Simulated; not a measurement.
**Run report: PtHS2, geometry relaxation (part 1 of 2)**

PtHS2 (slab, 4 atoms in the cell), computed with DFT PBE+D3(BJ), scalar-relativistic, plane waves, PAW, spin-polarised.

The input holds or restrains some coordinates. Forces given for the steps count only the free coordinates.

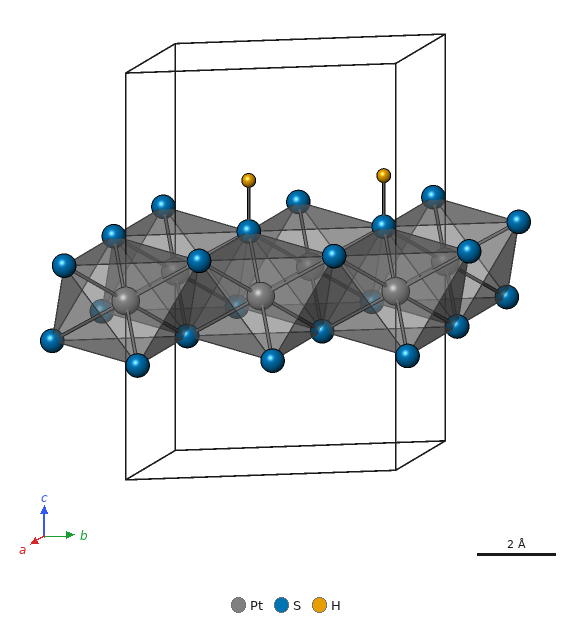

**Figure 1.** The input geometry (polyhedral view of the 1 × 2 repeat of the cell, with the vacuum cut short, seen slightly off an axis; polyhedra are completed across the faces of the cell). An atom can appear more than once, as a periodic image.

### The input
```yaml
crystal:
  lattice:
    - [3.5412336159, 0.0, 0.0]
    - [-1.7706168079, 3.0667982721, 0.0]
    - [0.0, 0.0, 17.9838944512]
  atoms:
    - { symbol: Pt, position: [0.0, 0.0, 0.2914800929] }
    - { symbol: S, position: [0.3333333333, 0.6666666667, 0.3605389516] }
    - { symbol: S, position: [0.6666666667, 0.3333333333, 0.2224212342] }
    - { symbol: H, position: [0.3333333333, 0.6666666667, 0.4361621712], spin: 1.0 }
basis:
  ecutwfc: 420
kpoints:
  mp_grid: { grid: [9, 9, 1] }
hamiltonian:
  xc: pbe
  dispersion: d3bj
scf:
  occupations: { method: gaussian, width: 0.05 }
output:
  forces: true
  eigenvalues: true
  populations: true
  write_density: true
  write_potential: true
  elf: true
  volumetric_format: npy
magnetization:
  spin_polarized: true
relax:
  adjacent_minimum: "off"
  f_tol: 0.025
  max_steps: 16
  constraints: [{ sites: [0, 1, 2] }, { sites: [3], fix: xy }]
efield:
  axis: 3
  dipole_correction: true
  ramp_width: 0.04
```

Machine: 1 thread of Intel Xeon @ 2.50GHz (Skylake/Cascade Lake), 32 GiB of memory available, shared host.

Launched with:
```bash
dft run input.yaml --threads 1 --pin off --max-ram 3072MiB --backend cpu --events-out ev --progress --plain --runs-dir out
```

### Log
```
Engine: dft, x86_64-unknown-linux-gnu
Pseudopotentials: kind: paw
Pseudopotential: Pt, paw, valence charge 18, recommended cutoff 420 eV (normal), Pt.paw
Pseudopotential: S, paw, valence charge 6, recommended cutoff 420 eV (normal), S.paw
Pseudopotential: H, paw, valence charge 1, recommended cutoff 420 eV (normal), H.paw
Functional definition: PBE
  parameter kappa = 0.804
  parameter beta = 0.06672455060314922
  exchange = pbe_x(kappa = kappa, mu = beta*pi^2/3)
  correlation = pbe_c(beta = beta)
Crystal: 4 atoms, lattice volume = 195.310 Å³
Basis set: ecut = 420 eV, 3775 PW (Γ), exchange–correlation on 48×48×250 points (8 copies of the dense FFT grid, shifted against one another)
Bands: 20, of which v1, the nominal top of the filled ones, is band 16 counted from 1 (15 counted from 0)
Symmetry: 6 space group operations
k-points: 12 of 81 (time reversal used)
Non-local potential: Pt, projectors of the file, l = 0: 3, l = 1: 2, l = 2: 2, l = 3: 1
Non-local potential: S, projectors of the file, l = 0: 2, l = 1: 2, l = 2: 2
Non-local potential: H, projectors of the file, l = 0: 2, l = 1: 1
PAW form: soft (Blöchl's): semilocal exchange-correlation on the pseudo side does not see the compensation charge
PAW one-centre angular grid: Pt, 590 points (default); XC on 64 Gauss nodes
PAW one-centre angular grid: S, 110 points (default); XC on 64 Gauss nodes
PAW one-centre angular grid: H, 110 points (default); XC on 64 Gauss nodes
Initial density: superposition of atomic densities (neutral atoms: chi_scale 0, normalization atom)
Starting moments: Σ|m| = 1 μB on 1 of 4 sites
Initial wavefunctions: pseudopotential atomic-orbital guess
Functional: x = pbe(κ = 0.804, μ = 0.2195149727645171), c = pbe(β = 0.06672455060314922)
SCF iter   1: F=—  HF=-14344.122433 eV  |F-HF|=—  |Δ(HF+E_count)|=         —  Δρ=3.07e-2 (↑2.23e-2 ↓3.07e-2)  dr2=5.68e0  dr2_m=2.59e-1  M=0.462 μB ∫|m|=0.569 μB  β_m=0.30  ethr=3.10e-3  p=0.000 e·Å  D=2.78e-6 V/Å  ΔV_dip=-0.00 eV  dr2_dipole=3.85e-1  V_vac-E_F(+/−)=3.97/3.97 eV  ⟨swp⟩=8.0  Hψ=2870  notcnv=0
efield: sawtooth ramp at fractional position 0.8093 (placed from the atoms, in the widest stretch of the axis that holds none; the zero of the levels goes with the place), width 0.0400; the density the first Hamiltonian is built on has a dipole p = 0.000 e·Å; the dipole correction subtracts the counter field D = 2.78e-6 V/Å, which shifts the + side's vacuum level by -0.00 eV against the − side's; the planar-averaged density in the ramp window peaks in size at 2.1e-6 e/Å³
preconditioner: auto → LDOS  [metal: Δε(μ)=0.046 eV  Ē_g=9.586 eV  σ=0.050 eV  W_gap=0.45  n_scr=10 (ndim 8)  ℏωp=12.7 eV  f_vac=0.635  D(μ)=3.48/eV (n_scr^D=10)]
spin=Collinear: LDOS preconditioning applied to the charge; magnetization (m = ρ↑ − ρ↓) channel mixes plain (no charge-response kernel on spin).
SCF iter   2: F=—  HF=-14344.070268 eV  |F-HF|=—  |Δ(HF+E_count)|=   5.22e-2  Δρ=2.46e-2 (↑1.77e-2 ↓2.46e-2)  dr2=3.97e0  dr2_m=1.59e-1  M=0.463 μB ∫|m|=0.534 μB  β_m=0.30  ethr=3.10e-3  p=0.024 e·Å  D=2.18e-2 V/Å  ΔV_dip=-0.39 eV  dr2_dipole=2.45e-1  V_vac-E_F(+/−)=3.65/4.04 eV  ⟨swp⟩=2.2  Hψ=890  notcnv=0  defer=6  κ⁻¹=1.0e0(r=1)
SCF iter   3: F=—  HF=-14343.524620 eV  |F-HF|=—  |Δ(HF+E_count)|=   5.46e-1  Δρ=1.06e-2 (↑1.06e-2 ↓1.03e-2)  dr2=5.41e-1  dr2_m=9.17e-2  M=0.464 μB ∫|m|=0.518 μB  β_m=0.30  ethr=3.10e-3  p=0.116 e·Å  D=1.07e-1 V/Å  ΔV_dip=-1.93 eV  dr2_dipole=8.55e-3  V_vac-E_F(+/−)=2.46/4.39 eV  ⟨swp⟩=3.5  Hψ=1474  notcnv=0  defer=6  κ⁻¹=5.2e-3(r=2)
SCF iter   4: F=—  HF=-14343.574837 eV  |F-HF|=—  |Δ(HF+E_count)|=   5.02e-2  Δρ=7.23e-3 (↑7.23e-3 ↓7.23e-3)  dr2=2.06e-1  dr2_m=5.62e-2  M=0.455 μB ∫|m|=0.493 μB  β_m=0.30  ethr=1.74e-3  p=0.131 e·Å  D=1.22e-1 V/Å  ΔV_dip=-2.19 eV  dr2_dipole=2.52e-3  V_vac-E_F(+/−)=2.41/4.60 eV  ⟨swp⟩=2.2  Hψ=681  notcnv=0  defer=6  κ⁻¹=3.2e-3(r=3)
SCF iter   5: F=—  HF=-14343.616939 eV  |F-HF|=—  |Δ(HF+E_count)|=   4.21e-2  Δρ=5.10e-3 (↑5.10e-3 ↓4.64e-3)  dr2=4.44e-2  dr2_m=3.25e-2  M=0.460 μB ∫|m|=0.490 μB  β_m=0.30  ethr=6.64e-4  p=0.154 e·Å  D=1.42e-1 V/Å  ΔV_dip=-2.56 eV  dr2_dipole=5.73e-4  V_vac-E_F(+/−)=2.29/4.85 eV  ⟨swp⟩=3.0  Hψ=657  notcnv=0  defer=6  κ⁻¹=1.5e-3(r=4)
SCF iter   6: F=—  HF=-14343.641234 eV  |F-HF|=—  |Δ(HF+E_count)|=   2.43e-2  Δρ=3.43e-3 (↑3.21e-3 ↓3.43e-3)  dr2=1.07e-2  dr2_m=1.88e-2  M=0.457 μB ∫|m|=0.481 μB  β_m=0.30  ethr=1.43e-4  p=0.160 e·Å  D=1.48e-1 V/Å  ΔV_dip=-2.66 eV  dr2_dipole=1.42e-3  V_vac-E_F(+/−)=2.33/4.99 eV  ⟨swp⟩=3.7  Hψ=925  notcnv=0  defer=6  κ⁻¹=1.3e-4(r=5)
SCF iter   7: F=—  HF=-14343.654236 eV  |F-HF|=—  |Δ(HF+E_count)|=   1.30e-2  Δρ=2.86e-3 (↑2.34e-3 ↓2.86e-3)  dr2=6.21e-3  dr2_m=1.10e-2  M=0.448 μB ∫|m|=0.468 μB  β_m=1.20  ethr=3.45e-5  p=0.156 e·Å  D=1.44e-1 V/Å  ΔV_dip=-2.59 eV  dr2_dipole=2.52e-4  V_vac-E_F(+/−)=2.43/5.03 eV  ⟨swp⟩=2.3  Hψ=895  notcnv=0  defer=6
Mixer restart at iter 7: flushing history
spin-set hold released at iteration 7 (site moments contracting): the magnetisation degrees of freedom join the quasi-Newton model from the next iteration; the mixer history was flushed
SCF iter   8: F=—  HF=-14343.671498 eV  |F-HF|=—  |Δ(HF+E_count)|=   1.73e-2  Δρ=8.56e-4 (↑8.56e-4 ↓6.59e-4)  dr2=4.60e-3  dr2_m=3.32e-4  M=0.429 μB ∫|m|=0.438 μB  β_m=0.32  ethr=2.00e-5  p=0.155 e·Å  D=1.44e-1 V/Å  ΔV_dip=-2.59 eV  dr2_dipole=1.39e-4  V_vac-E_F(+/−)=2.44/5.03 eV  ⟨swp⟩=2.4  Hψ=882  notcnv=0  defer=6
density mixer auto → msr1: a metal under ldos (density of states about μ 1.20 of a free-electron gas's, 10 screened modes)
SCF iter   9: F=—  HF=-14343.672206 eV  |F-HF|=—  |Δ(HF+E_count)|=   7.08e-4  Δρ=7.23e-4 (↑7.23e-4 ↓4.07e-4)  dr2=3.36e-3  dr2_m=1.88e-4  M=0.425 μB ∫|m|=0.432 μB  β_m=0.66  ethr=1.48e-5  p=0.155 e·Å  D=1.44e-1 V/Å  ΔV_dip=-2.59 eV  dr2_dipole=1.12e-4  V_vac-E_F(+/−)=2.45/5.04 eV  ⟨swp⟩=1.8  Hψ=655  notcnv=0  defer=5
SCF iter  10: F=—  HF=-14343.672644 eV  |F-HF|=—  |Δ(HF+E_count)|=   4.38e-4  Δρ=2.18e-4 (↑2.18e-4 ↓1.75e-4)  dr2=5.90e-4  dr2_m=3.25e-6  M=0.416 μB ∫|m|=0.423 μB  β_m=0.72  ethr=1.08e-5  p=0.155 e·Å  D=1.43e-1 V/Å  ΔV_dip=-2.58 eV  dr2_dipole=2.53e-5  V_vac-E_F(+/−)=2.49/5.07 eV  ⟨swp⟩=2.2  Hψ=746  notcnv=0  defer=5
SCF iter  11: F=—  HF=-14343.672705 eV  |F-HF|=—  |Δ(HF+E_count)|=   6.12e-5  Δρ=8.97e-5 (↑8.97e-5 ↓8.55e-5)  dr2=1.34e-4  dr2_m=3.01e-6  M=0.412 μB ∫|m|=0.418 μB  β_m=0.73  ethr=1.90e-6  p=0.154 e·Å  D=1.43e-1 V/Å  ΔV_dip=-2.57 eV  dr2_dipole=6.22e-6  V_vac-E_F(+/−)=2.51/5.08 eV  ⟨swp⟩=2.5  Hψ=715  notcnv=0  defer=5
SCF iter  12: F=—  HF=-14343.672743 eV  |F-HF|=—  |Δ(HF+E_count)|=   3.80e-5  Δρ=2.79e-5 (↑2.79e-5 ↓2.75e-5)  dr2=3.76e-6  dr2_m=9.42e-7  M=0.410 μB ∫|m|=0.415 μB  β_m=0.85  ethr=5.04e-8  p=0.154 e·Å  D=1.43e-1 V/Å  ΔV_dip=-2.56 eV  dr2_dipole=9.03e-7  V_vac-E_F(+/−)=2.52/5.09 eV  ⟨swp⟩=15.9  Hψ=5013  notcnv=0
SCF iter  13: F=—  HF=-14343.672745 eV  |F-HF|=—  |Δ(HF+E_count)|=   2.20e-6  Δρ=1.11e-5 (↑1.11e-5 ↓7.91e-6)  dr2=6.98e-7  dr2_m=8.99e-8  M=0.409 μB ∫|m|=0.415 μB  β_m=0.92  ethr=1.21e-8  p=0.154 e·Å  D=1.42e-1 V/Å  ΔV_dip=-2.56 eV  dr2_dipole=7.03e-8  V_vac-E_F(+/−)=2.53/5.09 eV  ⟨swp⟩=14.2  Hψ=4115  notcnv=0
SCF iter  14: F=-14343.672745 eV  HF=-14343.672745 eV  |F-HF|=2.71e-7  |Δ(HF+E_count)|=   4.00e-7  Δρ=4.20e-6 (↑4.20e-6 ↓3.51e-6)  dr2=2.74e-7  dr2_m=3.75e-9  M=0.410 μB ∫|m|=0.416 μB  ethr=2.25e-9  p=0.154 e·Å  D=1.42e-1 V/Å  ΔV_dip=-2.56 eV  dr2_dipole=9.57e-8  V_vac-E_F(+/−)=2.53/5.09 eV  ⟨swp⟩=12.7  Hψ=3972  notcnv=0
SCF 1 converged in 14 iterations: F = -14343.672745 eV  dr2 = 2.74e-7
  greatest PAW one-centre occupation: 1.000 electrons in one spin orbital (limit 2), on the Pt atom at site 0 (counted from 0), in its partial waves of l = 0
relax step   1: F+E_penalty+E_count = -14343.67274514 eV  Δ(F+E_penalty+E_count) = +0.000e0 eV  max|allowed force component| = 5.221e-1 eV/Å  Δτ_max = 0.0000 Å  (14 SCF iters, dr2 threshold 1.56e-5 eV, accepted)
Initial density: handed on by an earlier stage of this run
Starting moments: Σ|m| = 1 μB on 1 of 4 sites; this step starts from the density that it was given
Initial wavefunctions: those handed on with the density
iter 1 solved again at ethr=2.30e-6 eV; its pass at ethr=3.10e-3 eV (dr2=7.12e-4 eV) is discarded
SCF iter   1: F=—  HF=-14343.677455 eV  |F-HF|=—  |Δ(HF+E_count)|=         —  Δρ=6.22e-4 (↑2.79e-4 ↓6.22e-4)  dr2=6.35e-4  dr2_m=2.26e-4  M=0.415 μB ∫|m|=0.422 μB  β_m=1.20  ethr=2.30e-6  p=0.154 e·Å  D=1.42e-1 V/Å  ΔV_dip=-2.56 eV  dr2_dipole=1.52e-5  V_vac-E_F(+/−)=2.53/5.09 eV  ⟨swp⟩=2.0  Hψ=1719  notcnv=0  defer=5
efield: sawtooth ramp at fractional position 0.8093 (handed on by an earlier solve), width 0.0400; the density the first Hamiltonian is built on has a dipole p = 0.154 e·Å; the dipole correction subtracts the counter field D = 1.42e-1 V/Å, which shifts the + side's vacuum level by -2.56 eV against the − side's; the planar-averaged density in the ramp window peaks in size at 2.2e-6 e/Å³
preconditioner: auto → LDOS  [metal: Δε(μ)=0.056 eV  Ē_g=9.237 eV  σ=0.050 eV  W_gap=0.49  n_scr=10 (ndim 8)  ℏωp=12.7 eV  f_vac=0.647  D(μ)=3.94/eV (n_scr^D=10)]
spin=Collinear: LDOS preconditioning applied to the charge; magnetization (m = ρ↑ − ρ↓) channel mixes plain (no charge-response kernel on spin).
SCF iter   2: F=—  HF=-14343.677894 eV  |F-HF|=—  |Δ(HF+E_count)|=   4.39e-4  Δρ=2.32e-4 (↑2.12e-4 ↓2.32e-4)  dr2=3.30e-4  dr2_m=2.65e-6  M=0.414 μB ∫|m|=0.421 μB  β_m=0.34  ethr=2.05e-6  p=0.153 e·Å  D=1.42e-1 V/Å  ΔV_dip=-2.56 eV  dr2_dipole=1.72e-5  V_vac-E_F(+/−)=2.53/5.09 eV  ⟨swp⟩=2.0  Hψ=781  notcnv=0  defer=5
density mixer auto → msr1: a metal under ldos (density of states about μ 1.19 of a free-electron gas's, 10 screened modes)
SCF iter   3: F=—  HF=-14343.677828 eV  |F-HF|=—  |Δ(HF+E_count)|=   6.57e-5  Δρ=1.78e-4 (↑1.78e-4 ↓1.20e-4)  dr2=1.48e-4  dr2_m=1.49e-5  M=0.414 μB ∫|m|=0.420 μB  β_m=0.65  ethr=1.06e-6  p=0.153 e·Å  D=1.42e-1 V/Å  ΔV_dip=-2.55 eV  dr2_dipole=1.79e-5  V_vac-E_F(+/−)=2.54/5.09 eV  ⟨swp⟩=1.5  Hψ=512  notcnv=0  defer=5
SCF iter   4: F=—  HF=-14343.677826 eV  |F-HF|=—  |Δ(HF+E_count)|=   1.90e-6  Δρ=2.81e-5 (↑2.34e-5 ↓2.81e-5)  dr2=2.98e-5  dr2_m=5.87e-8  M=0.414 μB ∫|m|=0.420 μB  β_m=0.83  ethr=4.77e-7  p=0.152 e·Å  D=1.41e-1 V/Å  ΔV_dip=-2.54 eV  dr2_dipole=9.82e-6  V_vac-E_F(+/−)=2.55/5.09 eV  ⟨swp⟩=2.0  Hψ=676  notcnv=0  defer=5
SCF iter   5: F=-14343.677815 eV  HF=-14343.677821 eV  |F-HF|=6.32e-6  |Δ(HF+E_count)|=   4.89e-6  Δρ=1.35e-5 (↑1.35e-5 ↓1.28e-5)  dr2=6.12e-6  dr2_m=8.58e-9  M=0.413 μB ∫|m|=0.419 μB  ethr=5.50e-8  p=0.152 e·Å  D=1.41e-1 V/Å  ΔV_dip=-2.53 eV  dr2_dipole=1.84e-6  V_vac-E_F(+/−)=2.56/5.09 eV  ⟨swp⟩=16.0  Hψ=4400  notcnv=0
SCF 2 converged in 5 iterations: F = -14343.677815 eV  dr2 = 6.12e-6
relax step   2: F+E_penalty+E_count = -14343.67781509 eV  Δ(F+E_penalty+E_count) = -5.070e-3 eV  max|allowed force component| = 2.682e-1 eV/Å  Δτ_max = 0.0129 Å  (5 SCF iters, dr2 threshold 1.70e-5 eV, accepted)
SCF iter   1: F=—  HF=-14343.679398 eV  |F-HF|=—  |Δ(HF+E_count)|=         —  Δρ=6.65e-4 (↑3.04e-4 ↓6.65e-4)  dr2=7.65e-4  dr2_m=2.68e-4  M=0.422 μB ∫|m|=0.429 μB  β_m=1.20  ethr=2.41e-5  p=0.152 e·Å  D=1.41e-1 V/Å  ΔV_dip=-2.53 eV  dr2_dipole=4.46e-5  V_vac-E_F(+/−)=2.56/5.09 eV  ⟨swp⟩=2.8  Hψ=1305  notcnv=0  defer=5
efield: sawtooth ramp at fractional position 0.8093 (handed on by an earlier solve), width 0.0400; the density the first Hamiltonian is built on has a dipole p = 0.152 e·Å; the dipole correction subtracts the counter field D = 1.41e-1 V/Å, which shifts the + side's vacuum level by -2.53 eV against the − side's; the planar-averaged density in the ramp window peaks in size at 1.7e-6 e/Å³
preconditioner: auto → LDOS  [metal: Δε(μ)=0.007 eV  Ē_g=9.220 eV  σ=0.050 eV  W_gap=0.08  n_scr=10 (ndim 8)  ℏωp=12.7 eV  f_vac=0.646  D(μ)=4.02/eV (n_scr^D=10)]
spin=Collinear: LDOS preconditioning applied to the charge; magnetization (m = ρ↑ − ρ↓) channel mixes plain (no charge-response kernel on spin).
SCF iter   2: F=—  HF=-14343.679878 eV  |F-HF|=—  |Δ(HF+E_count)|=   4.80e-4  Δρ=2.42e-4 (↑2.21e-4 ↓2.42e-4)  dr2=4.22e-4  dr2_m=2.89e-6  M=0.422 μB ∫|m|=0.429 μB  β_m=0.33  ethr=2.47e-6  p=0.152 e·Å  D=1.40e-1 V/Å  ΔV_dip=-2.52 eV  dr2_dipole=4.65e-5  V_vac-E_F(+/−)=2.57/5.09 eV  ⟨swp⟩=2.0  Hψ=976  notcnv=0  defer=4
density mixer auto → msr1: a metal under ldos (density of states about μ 1.18 of a free-electron gas's, 10 screened modes)
SCF iter   3: F=—  HF=-14343.679806 eV  |F-HF|=—  |Δ(HF+E_count)|=   7.14e-5  Δρ=1.87e-4 (↑1.87e-4 ↓1.32e-4)  dr2=2.23e-4  dr2_m=1.60e-5  M=0.422 μB ∫|m|=0.429 μB  β_m=0.67  ethr=1.36e-6  p=0.151 e·Å  D=1.40e-1 V/Å  ΔV_dip=-2.52 eV  dr2_dipole=4.30e-5  V_vac-E_F(+/−)=2.57/5.09 eV  ⟨swp⟩=1.5  Hψ=493  notcnv=0  defer=4
SCF iter   4: F=—  HF=-14343.679792 eV  |F-HF|=—  |Δ(HF+E_count)|=   1.42e-5  Δρ=3.47e-5 (↑3.08e-5 ↓3.47e-5)  dr2=5.68e-5  dr2_m=1.38e-7  M=0.422 μB ∫|m|=0.428 μB  β_m=0.83  ethr=7.20e-7  p=0.150 e·Å  D=1.39e-1 V/Å  ΔV_dip=-2.50 eV  dr2_dipole=1.99e-5  V_vac-E_F(+/−)=2.58/5.09 eV  ⟨swp⟩=2.0  Hψ=610  notcnv=0  defer=4
SCF iter   5: F=—  HF=-14343.679783 eV  |F-HF|=—  |Δ(HF+E_count)|=   9.44e-6  Δρ=1.64e-5 (↑1.64e-5 ↓1.24e-5)  dr2=5.16e-6  dr2_m=6.35e-8  M=0.421 μB ∫|m|=0.427 μB  β_m=0.81  ethr=1.83e-7  p=0.149 e·Å  D=1.38e-1 V/Å  ΔV_dip=-2.49 eV  dr2_dipole=1.54e-6  V_vac-E_F(+/−)=2.60/5.09 eV  ⟨swp⟩=1.9  Hψ=665  notcnv=0  defer=4
iter 6 did not close the SCF: its close was put off for a magnetic moment that had not settled (scf_convergence_deferred on its scf_iter line)
SCF iter   6: F=-14343.679783 eV  HF=-14343.679783 eV  |F-HF|=7.21e-7  |Δ(HF+E_count)|=   6.90e-7  Δρ=1.12e-5 (↑1.12e-5 ↓6.77e-6)  dr2=1.30e-6  dr2_m=2.73e-8  M=0.420 μB ∫|m|=0.427 μB  β_m=0.84  ethr=1.45e-8  p=0.149 e·Å  D=1.38e-1 V/Å  ΔV_dip=-2.49 eV  dr2_dipole=1.78e-7  V_vac-E_F(+/−)=2.60/5.09 eV  ⟨swp⟩=14.7  Hψ=4101  notcnv=0
iter 7 did not close the SCF: its close was put off for a magnetic moment that had not settled (scf_convergence_deferred on its scf_iter line)
SCF iter   7: F=-14343.679784 eV  HF=-14343.679784 eV  |F-HF|=2.96e-8  |Δ(HF+E_count)|=   1.78e-7  Δρ=5.59e-6 (↑5.59e-6 ↓4.34e-6)  dr2=3.27e-7  dr2_m=9.17e-9  M=0.420 μB ∫|m|=0.426 μB  β_m=0.77  ethr=4.18e-9  p=0.149 e·Å  D=1.38e-1 V/Å  ΔV_dip=-2.48 eV  dr2_dipole=2.43e-8  V_vac-E_F(+/−)=2.60/5.09 eV  ⟨swp⟩=9.4  Hψ=3765  notcnv=0
SCF iter   8: F=-14343.679784 eV  HF=-14343.679784 eV  |F-HF|=5.02e-8  |Δ(HF+E_count)|=   1.39e-7  Δρ=2.38e-6 (↑2.38e-6 ↓1.44e-6)  dr2=2.88e-8  dr2_m=2.53e-9  M=0.420 μB ∫|m|=0.426 μB  ethr=1.05e-9  p=0.149 e·Å  D=1.38e-1 V/Å  ΔV_dip=-2.48 eV  dr2_dipole=3.75e-11  V_vac-E_F(+/−)=2.60/5.09 eV  ⟨swp⟩=8.9  Hψ=3554  notcnv=0
SCF 3 converged in 8 iterations: F = -14343.679784 eV  dr2 = 2.88e-8
```

Run time: the PBE+D3(BJ) relaxation behind this (4 atoms in its input) took 49 s (wall time) on one thread of Intel Xeon Platinum 8259CL (Skylake/Cascade Lake). The machine was shared, so the time is rough. The program was a development build.
